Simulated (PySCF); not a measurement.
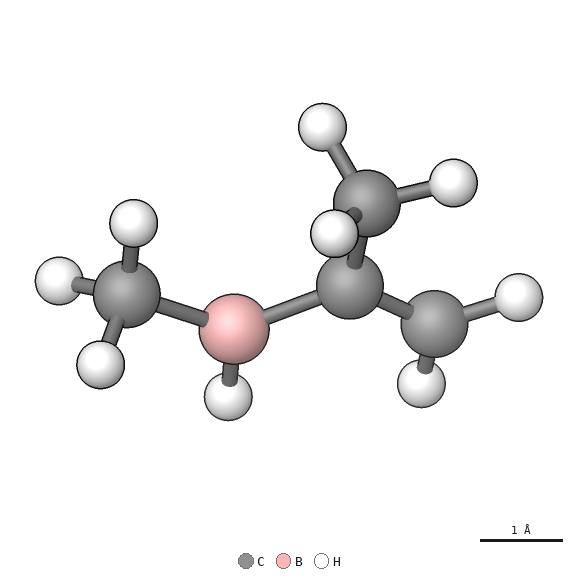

Computed geometry: PBE0-D3(BJ)/def2-SVP optimisation. No frequency run is at hand to confirm it as a minimum.

What does the picture show?

It has 14 atoms: 4 carbon, 9 hydrogen and 1 boron (C₄H₉B). Its SMILES string is `C=C(C)BC`. It has no ring. Among its groups: alkene, B–H bond. Coordination: 2 C trigonal planar; 2 C tetrahedral; 1 B trigonal planar.

More results for the same structure follow; atom numbers are the same in all pictures, views and colours differ.

## Core levels

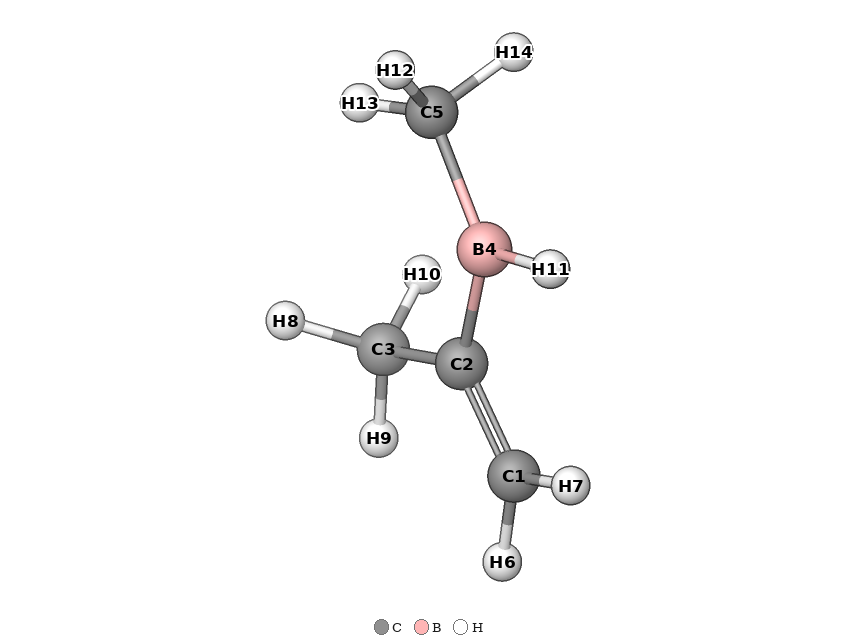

No frequency run is at hand to confirm it as a minimum. Method: delta-SCF UKS B3LYP, pcX-2 on the ionised atom, pcseg-1 elsewhere, spin-free X2C (PySCF 2.14.0).

Give the core-electron binding energies (to vacuum) of C1 1s, C2 1s, C3 1s, B4 1s, C5 1s.

```csv
atom,level,binding energy (eV)
C1,1s,290.4
C2,1s,290.2
C3,1s,290.8
B4,1s,195.5
C5,1s,290.1
```

## Dipole moment

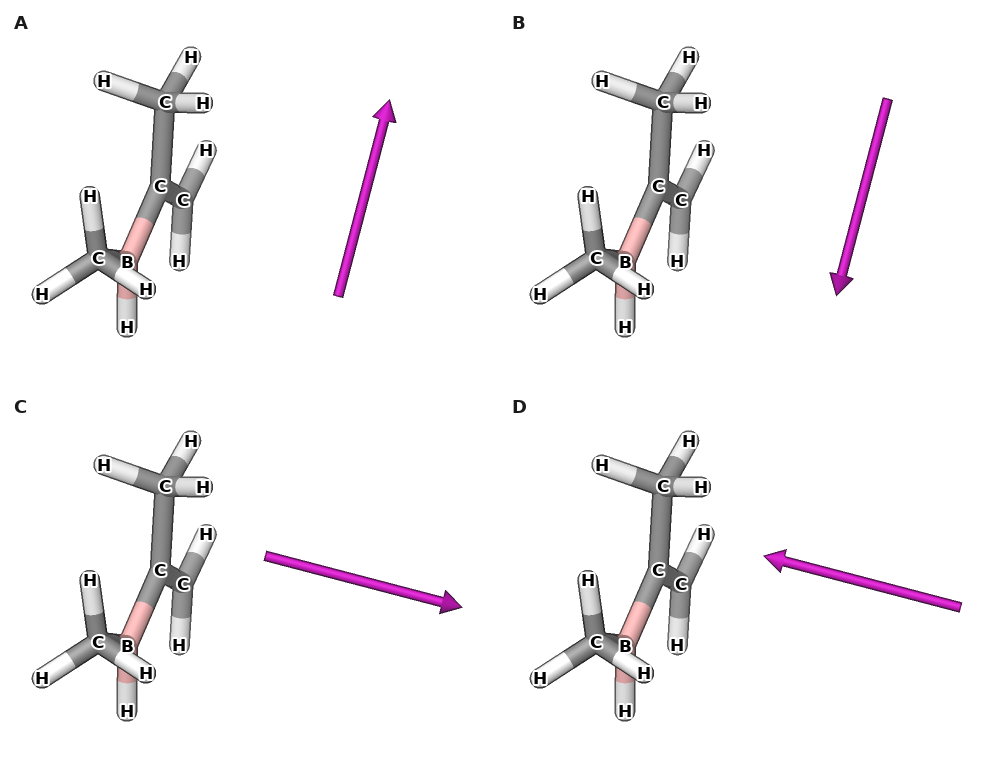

The same molecule four times, each with an arrow. No frequency run is at hand to confirm it as a minimum. Properties computed with PBE0/def2-TZVP, gas phase (PySCF 2.14.0).

Which arrow points along the dipole moment, from the negative to the positive end?

A. The dipole moment is 0.70 D.

## Excitation

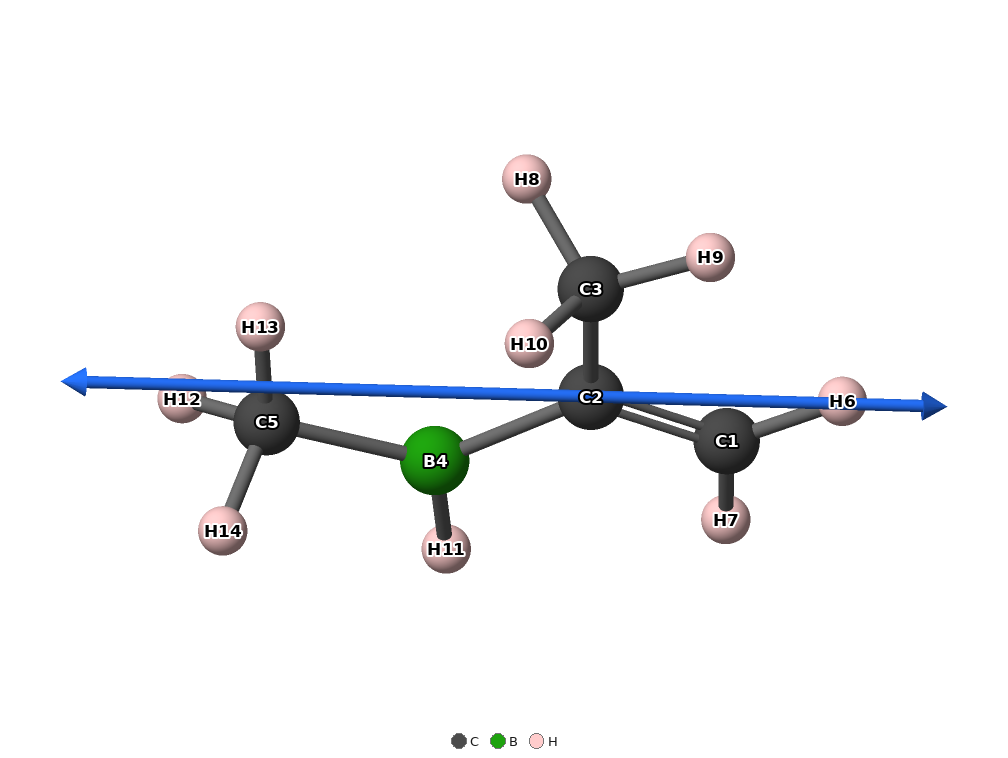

The double arrow shows the direction of the transition dipole to excited singlet state 3 (its length means nothing). No frequency run is at hand to confirm it as a minimum. Properties computed with TDDFT PBE0/def2-TZVPD, vertical, gas phase, core orbitals frozen in the response (PySCF 2.14.0).

How is the transition polarised?

Close to the long direction C1···C5.

Where does the transition lie, and how strong is it?

5.64 eV (220 nm), oscillator strength 0.18, mainly HOMO → LUMO (weight 0.71); transition dipole 2.91 D.

Run times: 4 timed runs behind this (inputs of 14 atoms) took 28 to 74 s of wall time each, on one thread of Arm Neoverse V2. For example: TDDFT PBE0/def2-TZVP, 28 s; TDDFT PBE0/def2-TZVPD, 39 s; PBE0-D3(BJ)/def2-SVP geometry optimisation, 74 s. Each time covers all that its run computed. The hosts were shared with other jobs, which can slow a run.
